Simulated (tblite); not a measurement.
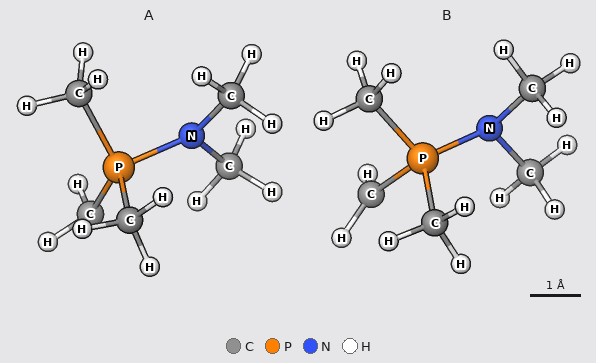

Two geometries of C5H14NP, drawn at one scale. One is the start of a relaxation, the other its converged end. A ball-and-stick model, seen at a tilt.

Computed with tblite, GFN2-xTB geometry optimisation, gas phase. 

Which one is relaxed?

Answer. Structure A is the relaxed one. Over 147 geometry steps the energy falls by 1.478 eV. The atom that moves furthest after the best rigid fit is an H atom (0.71 Å). By element the largest moves are H 0.71 Å, C 0.58 Å, P 0.25 Å, N 0.17 Å. Among the contacts that change: C–P 1.760 → 1.878 Å, C–P 1.753 → 1.838 Å, N–P 1.630 → 1.679 Å, C–P 1.742 → 1.700 Å. Bond angles that change, for instance: C–P–C 99.9° → 127.9°, C–P–N 114.2° → 100.7°, P–C–H 121.9° → 108.8°. Groups turn about C–N by about 25°, C–N by about 25°.
